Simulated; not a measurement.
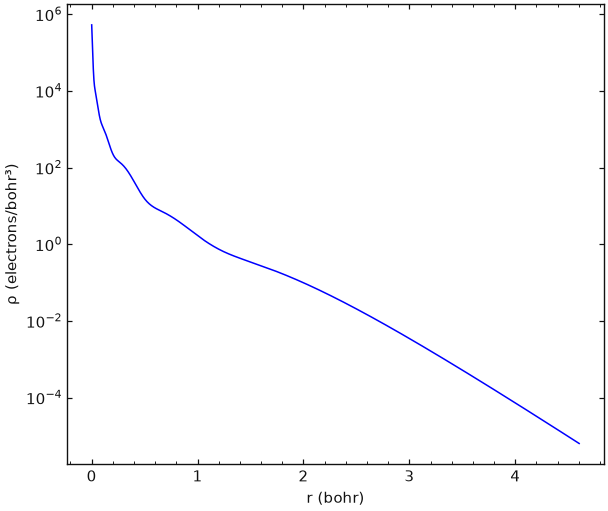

System: the neptunium ion Np⁵⁺, configuration [Rn] 5f2 (high spin). Computed with the in-house radial solver: non-relativistic Kohn-Sham, r2SCAN, spin-polarised, spherical densities, point nucleus.

The plot shows the electron density ρ(r) on a logarithmic scale.

> Describe it and give its main numbers.

The density falls from 530000 electrons/bohr³ at the inner end (r = 0.00054 bohr) to 0.001 at r = 3.33 bohr, a common measure of the size of an atom or ion. At the nucleus d ln ρ/dr is −190 per bohr, near the cusp value −2Z = −186. The steps in the slope mark the shells; the radial density has its minima at 0.021, 0.083 and 0.22 bohr.

Cost: the run behind this took 0.29 s of wall time on one thread (processor not recorded).
